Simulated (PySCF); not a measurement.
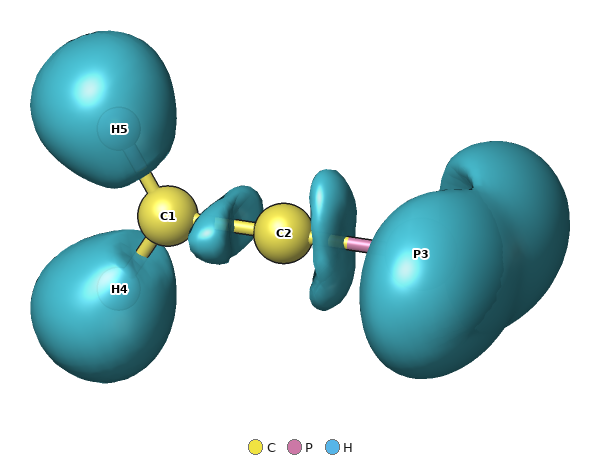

Figure 1: C2H2P (charge −1). Isosurface of the electron localisation function at 0.85 (cyan), seen at a tilt. Only the valence region is drawn (cores and ρ < 0.01 e/Å³ removed).

Geometry: PBE0-D4/def2-SVPD; the highest occupied orbital lies above zero, a sign that basis and functional describe the outermost electron poorly.

Level of theory: PySCF 2.14.0, Gaussian-basis quantum chemistry of an isolated molecule with PySCF, energy and nuclear gradient, functional PBE0.

```xyz
5

C    -1.7460   -1.2968    1.8315
C    -1.4381   -0.0454    1.4182
P    -1.0720    1.4421    0.9270
H    -1.0049   -1.9407    2.3190
H    -2.7491   -1.7174    1.6954
```

Question: Where are the electrons localised?

Answer: The surface consists of one region between bonded C–C atoms (shared pairs), one region between bonded C–P atoms (shared pairs), two regions around hydrogen nuclei and one ring or bowl of non-bonding electrons around P.

Values along some short contacts:
C–C (1.35 Å): the ELF peaks at about 0.95 between the atoms (a covalent bond). C–P (1.61 Å): the ELF peaks at about 0.90 between the atoms; a covalent bond.

Run time: the PySCF run behind this (5 atoms in its input) took 14 s (wall time) on 2 threads of AMD EPYC 7R43 (Zen 3). The host was shared, so the time is rough.
